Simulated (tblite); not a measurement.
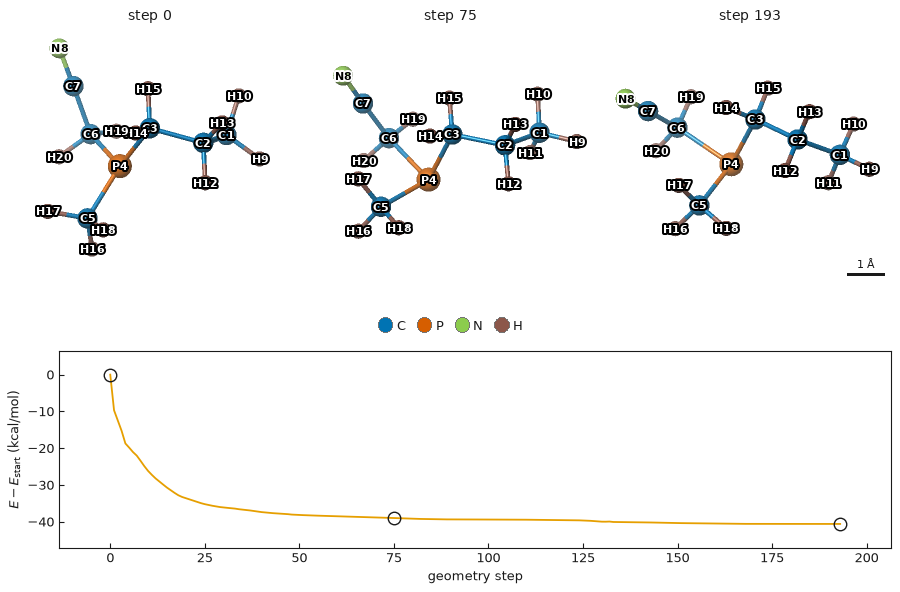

Frames of a relaxation of C$_{6}$H$_{12}$NP, marked on the history of the run. The picture is a ball-and-stick view, seen from a free direction.

Theory: GFN2-xTB geometry optimisation, gas phase in tblite 0.8.0. 

What happens along the run?

Answer. The atom that moves furthest after the best rigid fit is N8 (2.16 Å). Largest moves by element: N 2.16 Å, H 1.40 Å, C 1.23 Å, P 0.85 Å. Near-neighbour distances that change, for instance: P4–C6 1.823 → 1.889 Å, C1–H10 1.133 → 1.088 Å, C3–P4 1.819 → 1.865 Å, P4–C5 1.813 → 1.850 Å. Bond angles that change, for instance: C3–P4–C6 115.9° → 97.3°, C5–P4–C6 115.9° → 98.4°, C3–P4–C5 116.0° → 99.3°. Over 193 geometry steps the energy falls by 40.6 kcal/mol. From step 0 to 75: N8 moves most (1.15 Å), energy −39.0 kcal/mol. From step 75 to 193: N and H atoms move most (1.05 Å), energy −1.61 kcal/mol.

```json
{"step": "0", "E − E(0), kcal/mol": "0.00"}
{"step": "1", "E − E(0), kcal/mol": "-9.70"}
{"step": "2", "E − E(0), kcal/mol": "-12.46"}
{"step": "3", "E − E(0), kcal/mol": "-15.28"}
{"step": "4", "E − E(0), kcal/mol": "-18.71"}
{"step": "5", "E − E(0), kcal/mol": "-19.85"}
{"step": "6", "E − E(0), kcal/mol": "-21.05"}
{"step": "7", "E − E(0), kcal/mol": "-22.02"}
{"step": "8", "E − E(0), kcal/mol": "-23.42"}
{"step": "9", "E − E(0), kcal/mol": "-24.88"}
{"step": "10", "E − E(0), kcal/mol": "-26.18"}
{"step": "20", "E − E(0), kcal/mol": "-33.60"}
{"step": "29", "E − E(0), kcal/mol": "-36.01"}
{"step": "39", "E − E(0), kcal/mol": "-37.24"}
{"step": "49", "E − E(0), kcal/mol": "-38.11"}
{"step": "58", "E − E(0), kcal/mol": "-38.45"}
{"step": "68", "E − E(0), kcal/mol": "-38.80"}
{"step": "77", "E − E(0), kcal/mol": "-39.05"}
{"step": "87", "E − E(0), kcal/mol": "-39.34"}
{"step": "97", "E − E(0), kcal/mol": "-39.39"}
{"step": "106", "E − E(0), kcal/mol": "-39.41"}
{"step": "116", "E − E(0), kcal/mol": "-39.51"}
{"step": "126", "E − E(0), kcal/mol": "-39.71"}
{"step": "135", "E − E(0), kcal/mol": "-40.09"}
{"step": "145", "E − E(0), kcal/mol": "-40.25"}
{"step": "154", "E − E(0), kcal/mol": "-40.41"}
{"step": "164", "E − E(0), kcal/mol": "-40.56"}
{"step": "174", "E − E(0), kcal/mol": "-40.59"}
{"step": "183", "E − E(0), kcal/mol": "-40.59"}
{"step": "193", "E − E(0), kcal/mol": "-40.60"}
```
